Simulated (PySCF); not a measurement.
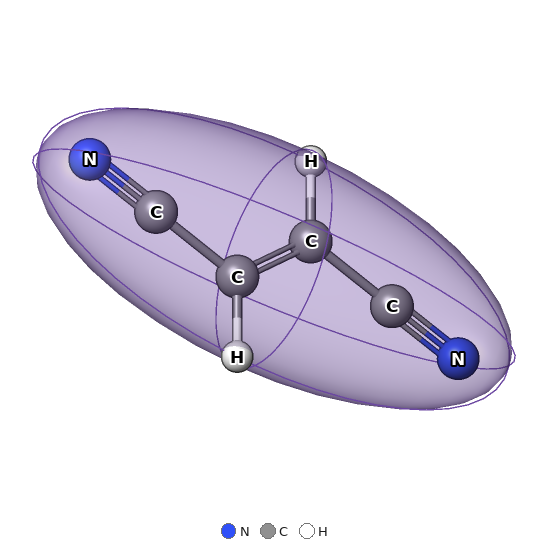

The ellipsoid shows the static dipole polarisability: its half-axes are proportional to the principal values. The computed structure is the end point of a GFN2-xTB optimisation. No frequency run is at hand to confirm it as a minimum. Method: B3LYP/def2-SVPD (PySCF 2.14.0).

**How large and how anisotropic is the polarisability?**

Principal values 34.2, 42.6, 103.5 bohr³; mean 60.1 bohr³ (8.91 Å³); anisotropy 65.5 bohr³, so the longest axis is 3.02 times the shortest.

The TDDFT B3LYP/def2-SVPD run behind this (8 atoms in its input) needed 11 s on one thread (processor not recorded).
